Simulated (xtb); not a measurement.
## C$_{2}$HF$_{3}$Ge: energy and gradient calculation

- system: C$_{2}$HF$_{3}$Ge
- method: GFN2-xTB (xtb 6.7.1)

The geometry was optimised with GFN2-xTB.

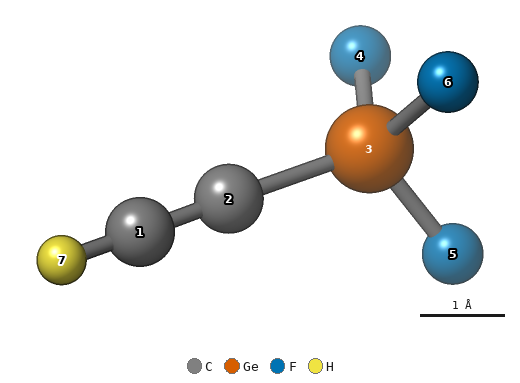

**Figure 1.** The structure (ball-and-stick view, seen at a tilt; atoms are numbered from 1 in the order of the input). Sticks mark near contacts.

The input (mol.coord)
```
$coord
      1.119152502787     -3.701463252088      0.810957069122  c
      0.462453777218     -1.580453547070      0.341945942251  c
     -0.518238492417      1.770919043171     -0.410467411530  ge
     -3.392266263577      1.995021664290     -1.836114594470  f
      1.507358940569      3.291449374828     -2.393772773847  f
     -0.732344462337      3.667183620188      2.179647906666  f
      1.669516339323     -5.571328355144      1.221632350526  h
$end
```

Launched with:
```bash
xtb mol.coord -c 0 -u 0 --grad --pop | tee xtb.out
```

The program's output
```
* xtb version 6.7.1
   ID    Z sym.   atoms
    1    6 c      1, 2
    2   32 ge     3
    3    9 f      4-6
    4    1 h      7

           -------------------------------------------------
          |                Calculation Setup                |
           -------------------------------------------------

          program call               : xtb mol.coord -c 0 -u 0 --grad --pop
          coordinate file            : mol.coord
          omp threads                :                     1

           -------------------------------------------------
          |                 G F N 2 - x T B                 |
           -------------------------------------------------

      * Hamiltonian:
        H0-scaling (s, p, d)           1.850000    2.230000    2.230000
        zeta-weighting                 0.500000
      * Dispersion:
        s8                             2.700000
        a1                             0.520000
        a2                             5.000000
        s9                             5.000000
      * Repulsion:
        kExp                           1.500000    1.000000
        rExp                           1.000000
      * Coulomb:
        alpha                          2.000000
        third order                    shell-resolved
        anisotropic                    true
        a3                             3.000000
        a5                             4.000000
        cn-shift                       1.200000
        cn-exp                         4.000000
        max-rad                        5.000000

          ...................................................
          :                      SETUP                      :
          :.................................................:
          :  # basis functions                  31          :
          :  # atomic orbitals                  30          :
          :  # shells                           14          :
          :  # electrons                        34          :
          :  max. iterations                   250          :
          :  Hamiltonian                  GFN2-xTB          :
          :  restarted?                      false          :
          :  GBSA solvation                  false          :
          :  PC potential                    false          :
          :  electronic temp.          300.0000000     K    :
          :  accuracy                    1.0000000          :
          :  -> integral cutoff          0.2500000E+02      :
          :  -> integral neglect         0.1000000E-07      :
          :  -> SCF convergence          0.1000000E-05 Eh   :
          :  -> wf. convergence          0.1000000E-03 e    :
          :  Broyden damping             0.4000000          :
          :  net charge                          0          :
          :  unpaired electrons                  0          :
          ...................................................

 iter      E             dE          RMSdq      gap      omega  full diag
   1    -20.4028649 -0.204029E+02  0.126E+01    5.49       0.0  T
   2    -20.2615950  0.141270E+00  0.952E+00    6.24       1.0  T
   3    -21.0423117 -0.780717E+00  0.489E+00    6.35       1.0  T
   4    -21.0520428 -0.973111E-02  0.287E+00    6.39       1.0  T
   5    -21.1111124 -0.590695E-01  0.685E-01    6.46       1.0  T
   6    -21.1129864 -0.187407E-02  0.224E-01    6.42       1.0  T
   7    -21.1131892 -0.202816E-03  0.582E-02    6.43       1.0  T
   8    -21.1132060 -0.167494E-04  0.200E-02    6.43       1.9  T
   9    -21.1132063 -0.268982E-06  0.294E-03    6.43      12.9  T
  10    -21.1132063 -0.509198E-08  0.191E-03    6.43      19.8  T
  11    -21.1132063 -0.191349E-07  0.968E-05    6.43     390.5  T
  12    -21.1132063 -0.360245E-11  0.466E-05    6.43     810.8  T

   *** convergence criteria satisfied after 12 iterations ***

         #    Occupation            Energy/Eh            Energy/eV
      -------------------------------------------------------------
         1        2.0000           -0.8487172             -23.0948
       ...           ...                  ...                  ...
        11        2.0000           -0.5292199             -14.4008
        12        2.0000           -0.5185050             -14.1092
        13        2.0000           -0.5183374             -14.1047
        14        2.0000           -0.5183016             -14.1037
        15        2.0000           -0.5081291             -13.8269
        16        2.0000           -0.5006679             -13.6239
        17        2.0000           -0.5006563             -13.6236 (HOMO)
        18                         -0.2643452              -7.1932 (LUMO)
        19                         -0.2642857              -7.1916
        20                         -0.2061095              -5.6085
        21                         -0.0615574              -1.6751
        22                         -0.0610933              -1.6624
       ...                                ...                  ...
        30                          1.2547948              34.1447
      -------------------------------------------------------------
                  HL-Gap            0.2363110 Eh            6.4304 eV
             Fermi-level           -0.3825008 Eh          -10.4084 eV

 SCC (total)                   0 d,  0 h,  0 min,  0.005 sec
 SCC setup                      ...        0 min,  0.000 sec (  1.287%)
 Dispersion                     ...        0 min,  0.000 sec (  0.544%)
 classical contributions        ...        0 min,  0.000 sec (  0.243%)
 integral evaluation            ...        0 min,  0.001 sec ( 14.952%)
 iterations                     ...        0 min,  0.002 sec ( 49.035%)
 molecular gradient             ...        0 min,  0.002 sec ( 31.841%)
 printout                       ...        0 min,  0.000 sec (  1.895%)

         :::::::::::::::::::::::::::::::::::::::::::::::::::::
         ::                     SUMMARY                     ::
         :::::::::::::::::::::::::::::::::::::::::::::::::::::
         :: total energy             -20.955000057528 Eh    ::
         :: gradient norm              0.000896887623 Eh/a0 ::
         :: HOMO-LUMO gap              6.430350711664 eV    ::
         ::.................................................::
         :: SCC energy               -21.113204281758 Eh    ::
         :: -> isotropic ES            0.018598852843 Eh    ::
         :: -> anisotropic ES         -0.004690569877 Eh    ::
         :: -> anisotropic XC          0.004201876210 Eh    ::
         :: -> dispersion             -0.003896937243 Eh    ::
         :: repulsion energy           0.158204224230 Eh    ::
         :: add. restraining           0.000000000000 Eh    ::
         :: total charge               0.000000000000 e     ::
         :::::::::::::::::::::::::::::::::::::::::::::::::::::

           -------------------------------------------------
          |                Property Printout                |
           -------------------------------------------------

    * Orbital Energies and Occupations

         #    Occupation            Energy/Eh            Energy/eV
      -------------------------------------------------------------
         1        2.0000           -0.8487172             -23.0948
       ...           ...                  ...                  ...
         5        2.0000           -0.6542696             -17.8036
         6        2.0000           -0.5812573             -15.8168
         7        2.0000           -0.5491126             -14.9421
         8        2.0000           -0.5490837             -14.9413
         9        2.0000           -0.5451440             -14.8341
        10        2.0000           -0.5292517             -14.4017
        11        2.0000           -0.5292199             -14.4008
        12        2.0000           -0.5185050             -14.1092
        13        2.0000           -0.5183374             -14.1047
        14        2.0000           -0.5183016             -14.1037
        15        2.0000           -0.5081291             -13.8269
        16        2.0000           -0.5006679             -13.6239
        17        2.0000           -0.5006563             -13.6236 (HOMO)
        18                         -0.2643452              -7.1932 (LUMO)
        19                         -0.2642857              -7.1916
        20                         -0.2061095              -5.6085
        21                         -0.0615574              -1.6751
        22                         -0.0610933              -1.6624
        23                         -0.0326137              -0.8875
        24                          0.0923722               2.5136
        25                          0.0929534               2.5294
        26                          0.1312688               3.5720
        27                          0.7312690              19.8988
        28                          0.7946882              21.6246
       ...                                ...                  ...
        30                          1.2547948              34.1447
      -------------------------------------------------------------
                  HL-Gap            0.2363110 Eh            6.4304 eV
             Fermi-level           -0.3825008 Eh          -10.4084 eV

     #   Z          covCN         q      C6AA      α(0)
     1   6 c        1.911    -0.029    31.881     9.119
     2   6 c        1.878     0.010    30.876     8.975
     3  32 ge       3.050     0.490   203.784    27.631
     4   9 f        0.717    -0.206    11.305     3.970
     5   9 f        0.717    -0.206    11.308     3.971
     6   9 f        0.717    -0.206    11.307     3.971
     7   1 h        0.928     0.147     1.411     1.858

 Mol. C6AA /au·bohr⁶  :       1306.178391
 Mol. C8AA /au·bohr⁸  :      57459.388254
 Mol. α(0) /au        :         59.493787

Wiberg/Mayer (AO) data.
largest (>0.10) Wiberg bond orders for each atom

 ---------------------------------------------------------------------------
     #   Z sym  total        # sym  WBO       # sym  WBO       # sym  WBO
 ---------------------------------------------------------------------------
     1   6 c    3.959 --     2 c    2.892     7 h    0.947
     2   6 c    3.976 --     1 c    2.892     3 ge   0.850
     3  32 ge   4.293 --     4 f    1.115     6 f    1.114     5 f    1.114
                             2 c    0.850
     4   9 f    1.309 --     3 ge   1.115
     5   9 f    1.309 --     3 ge   1.114
     6   9 f    1.309 --     3 ge   1.114
     7   1 h    0.978 --     1 c    0.947
 ---------------------------------------------------------------------------

Topologies differ in total number of bonds
Writing topology from bond orders to xtbtopo.mol

molecular dipole:
                 x           y           z       tot (Debye)
 q only:        0.502      -1.704       0.380
   full:        0.501      -1.697       0.379       4.600
molecular quadrupole (traceless):
                xx          xy          yy          xz          yz          zz
 q only:       -1.108      -1.172       2.411       0.255      -0.817      -1.303
  q+dip:       -2.657      -2.778       5.732       0.612      -2.002      -3.074
   full:       -1.503      -1.569       3.264       0.348      -1.115      -1.761

           -------------------------------------------------
          | TOTAL ENERGY              -20.955000057528 Eh   |
          | GRADIENT NORM               0.000896887623 Eh/α |
          | HOMO-LUMO GAP               6.430350711664 eV   |
           -------------------------------------------------

------------------------------------------------------------------------
------------------------------------------------------------------------
 total:
 *  cpu-time:     0 d,  0 h,  0 min,  0.013 sec
 * ratio c/w:     1.000 speedup
 SCF:
 *  cpu-time:     0 d,  0 h,  0 min,  0.005 sec
 * ratio c/w:     1.000 speedup
```

Standard error
```
normal termination of xtb
```

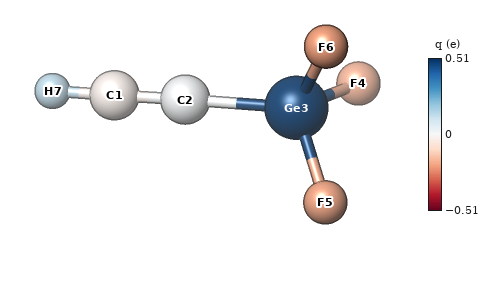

**Figure 2.** Mulliken charges, as the colour of each atom (ball-and-stick view, seen at a tilt; atoms are numbered from 1 in the order of the input). By element: C −0.03 to +0.01, Ge +0.49, F −0.21 and H +0.15 e.

Results in brief

- outcome: converged
- electrons treated: 34
- total energy: −20.955000 hartree
- dispersion energy: −0.003897 hartree
- basis functions: 31
- largest force: 0.032 eV/Å
- HOMO: −13.62 eV
- LUMO: −7.19 eV
- dipole moment: 4.60 D
- hardware: 1 thread of Intel Xeon (Emerald Rapids), 16 GiB of memory available, shared host
- peak memory: 0.07 GiB
